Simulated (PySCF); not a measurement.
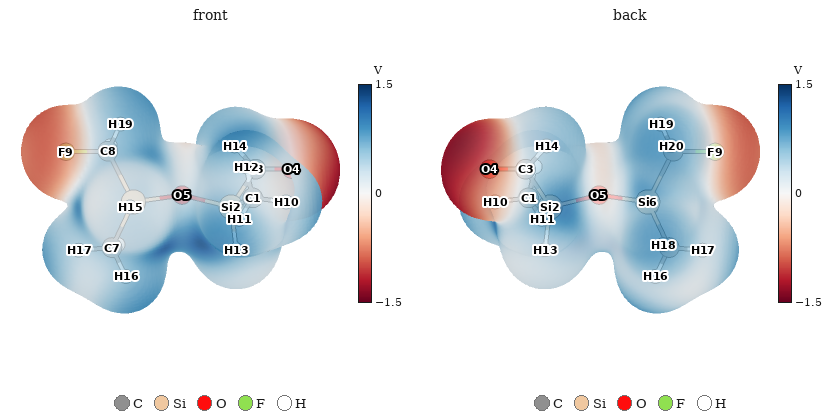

C4H11FO2Si2. The electrostatic potential painted on the density surface at 0.002 e/bohr³, seen from the front and from behind; red is negative and blue positive.

Geometry: GFN2-xTB.

Theory: PySCF 2.14.0, KT3/6-31G*, SCF density, gas phase, non-relativistic.

Input file:

```
{"job": {"xc": "KT3", "basis": "6-31G*", "kind": "nmr", "pop": true}, "charge": 0, "multiplicity": 1}
C     -2.475487     0.078694    -1.617150
Si    -1.691542    -0.460461     0.022910
C     -2.498050     0.477631     1.493054
O     -3.648770     0.352199     1.826380
O     -0.136094     0.009862     0.094944
Si     1.430388    -0.044591    -0.356319
C      2.247713    -1.611897     0.323551
C      2.182142     1.527165     0.446752
F      3.520028     1.643024     0.118396
H     -3.543405    -0.116318    -1.623588
H     -2.034796    -0.455562    -2.454510
H     -2.332953     1.142232    -1.795569
H     -1.758629    -1.905605     0.240008
H     -1.847029     1.181840     2.059122
H      1.488663     0.049516    -1.816082
H      1.841517    -2.502497    -0.147376
H      3.318848    -1.603703     0.146980
H      2.090085    -1.708324     1.395338
H      1.703467     2.446669     0.100788
H      2.138758     1.510804     1.539334
```

Launched as:

```sh
OMP_NUM_THREADS=1 python ens_run.py task.json out
```

### Describe the electrostatic potential map.

The most negative region (about −1.4 V) lies over O4, the most positive (about +1.2 V) over Si2 and Si6. O4 is a likely acceptor of a hydrogen bond.

### What dipole moment does the calculation give?

Its dipole moment is 1.46 D.

The KT3/6-31G* NMR shielding run behind this (20 atoms in its input) took 38 s of wall time on one thread of Intel Xeon 6975P-C, with a peak memory of 0.65 GiB. The host was shared with other jobs, which can slow a run.
